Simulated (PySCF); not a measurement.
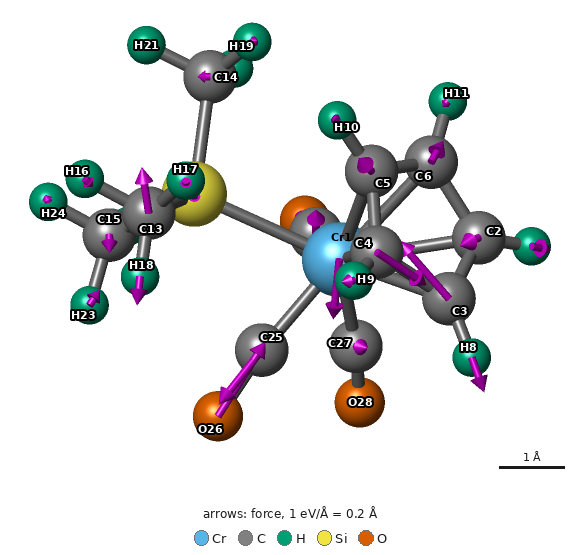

Starting geometry of C₁₁H₁₄CrO₃Si with the computed forces as purple arrows. The picture is a ball-and-stick view, seen from a free direction.

The start comes from GFN2-xTB. Its atoms were then displaced at random by about 0.03 Å.

Method: PBE0-D3(BJ)/def2-SVP geometry optimisation, gas phase in PySCF. 

**What follows when this structure is relaxed?**

It isn't relaxed: the largest force vector, on an O atom, is 6.93 eV/Å. The final displacements have little in common with the starting forces (cosine between the two patterns 0.23). Over 10 geometry steps the energy falls by 56.5 kcal/mol. The largest move after the best rigid fit is that of an O atom, 0.62 Å. Largest moves by element: O 0.62 Å, H 0.35 Å, C 0.34 Å, Cr 0.16 Å, Si 0.05 Å. Among the contacts that change: C–C 1.925 → 2.365 Å, C–C 2.018 → 2.378 Å, C–C 1.567 → 1.418 Å, C–Cr 2.281 → 2.161 Å. Among the angles between lasting bonds that change: Cr–C–H 135.0° → 123.9°, C–C–H 135.2° → 125.9°, H–C–H 98.8° → 107.6°. The run took 6.4 min on 2 threads of AMD EPYC 9R45 96-Core Processor (shared host).
